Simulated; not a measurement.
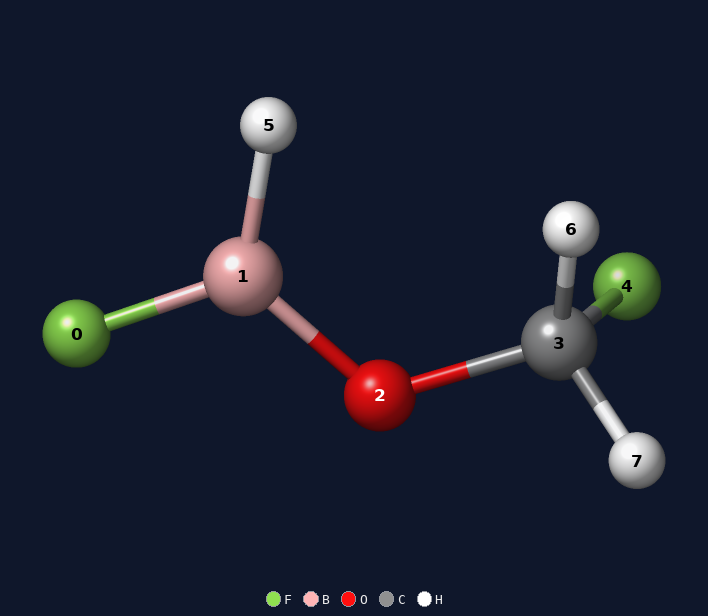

Starting geometry of the run. Atoms are numbered from 0, in the order of the input.

Input file:

```yaml
crystal:
  periodic: [false, false, false]
  atoms:
    - {symbol: F, position_ang: [-1.731741, -1.844925, 0.245478]}
    - {symbol: B, position_ang: [-1.108651, -0.713059, -0.013202]}
    - {symbol: O, position_ang: [0.178276, -0.608961, 0.388337]}
    - {symbol: C, position_ang: [0.917943, 0.526141, 0.096426]}
    - {symbol: F, position_ang: [1.602208, 0.328760, -1.067654]}
    - {symbol: H, position_ang: [-1.684871, 0.178297, -0.564754]}
    - {symbol: H, position_ang: [0.274881, 1.402030, -0.037670]}
    - {symbol: H, position_ang: [1.644155, 0.674515, 0.897240]}
basis:
  gaussian: {orbitals: "6-31G*"}
hamiltonian: {xc: {name: PBE}, dispersion: d3bj}
md: {timestep: 1 fs, n_steps: 20, ensemble: nvt_nose_hoover, temperature: 1000, initial_velocities: maxwell_boltzmann, seed: 198}
```

Command:

```sh
dft run in.yaml --threads 2 --pin off --events-out ev --progress --plain --max-ram 4352MiB
```

Result (its end):

```
mean field -9234.77923263 eV, -339.3718772410 hartree, gradient 1.3e-5 eV, S^2 0.000000; 1 other end points of the search recorded, 0 dependent functions left out
the calculation of the forces begins
reference -9234.77925183 eV, -339.3718779467 hartree; 20, 20 occupied and 61, 61 virtual orbitals, 831 factors
md step    20: t =    20.00 fs  T =   433.5 K  F+E_penalty+E_count = -9234.88041738 eV  E_kin = 0.336197 eV  conserved = -9234.55081244 eV  (28 SCF iters, 3 dispersion substeps)
Total energy: -9234.88043658 eV, -339.3755964175 hartree
Atom 0 at    -1.851875    -1.916890     0.249116 Å, force     1.669392     1.671739    -0.192829 eV/Å
Atom 1 at    -1.123840    -0.760920    -0.015385 Å, force     0.034134    -0.186629     0.279340 eV/Å
Atom 2 at     0.217027    -0.598061     0.432689 Å, force    -1.622716     0.731815    -0.813641 eV/Å
Atom 3 at     0.983008     0.621381     0.070726 Å, force    -0.498946    -2.190892     0.368812 eV/Å
Atom 4 at     1.646753     0.355758    -1.088068 Å, force    -0.585528     0.480699    -1.117312 eV/Å
Atom 5 at    -1.746994     0.129410    -0.632652 Å, force     0.625833    -0.562636     0.436761 eV/Å
Atom 6 at     0.384729     1.553864     0.111345 Å, force    -0.144207    -0.294710    -0.574341 eV/Å
Atom 7 at     1.793647     0.624503     0.757995 Å, force     0.522039     0.350614     1.613210 eV/Å
Dipole moment:     0.103620     0.442037     0.115830 e Å
```

The calculation finished and met its thresholds.

Cost: the run behind this (8 atoms in its input) took 37 s (wall time) on 2 threads of Arm Neoverse N1. The host was shared with other jobs. The program was a development build.
